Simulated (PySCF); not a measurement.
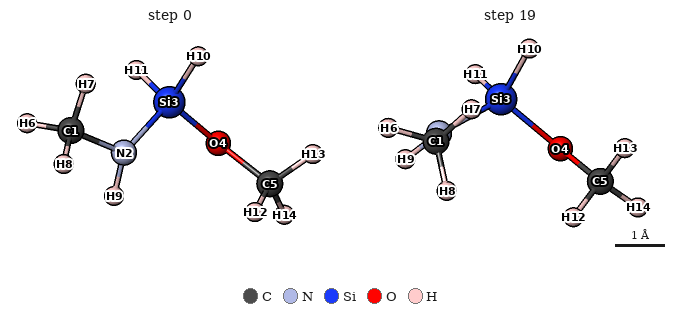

The structure of C$_{2}$H$_{9}$NOSi before (left) and after (right) a relaxation, at one scale.

The picture is a ball-and-stick view, seen at a tilt.

The start comes from GFN2-xTB. Its atoms were then displaced at random by about 0.01 Å.

Level of theory: PBE0-D3(BJ)/def2-SVP geometry optimisation, gas phase (PySCF). 

Describe what moved and what it gained.

The largest move after the best rigid fit is that of H9, 1.43 Å. Largest moves by element: H 1.43 Å, N 0.84 Å, C 0.57 Å, Si 0.46 Å, O 0.13 Å. Some distances before and after: Si3–O4 1.570 → 1.670 Å, C1–H6 1.061 → 1.104 Å, Si3–H10 1.464 → 1.497 Å, C5–H12 1.080 → 1.106 Å. Bond angles that change, for instance: N2–Si3–H11 117.7° → 109.0°, O4–Si3–H10 115.5° → 108.3°, N2–Si3–O4 109.7° → 116.6°. Among other motions, groups turn about O4–C5 by about 20°. The energy falls by 9.54 kcal/mol in 19 geometry steps.

The PBE0-D3(BJ)/def2-SVP geometry optimisation behind this (14 atoms in its input) took 1.7 min (wall time) on one thread of Arm Neoverse V1, with a peak memory of 0.51 GiB. The host was shared, so the time is rough.
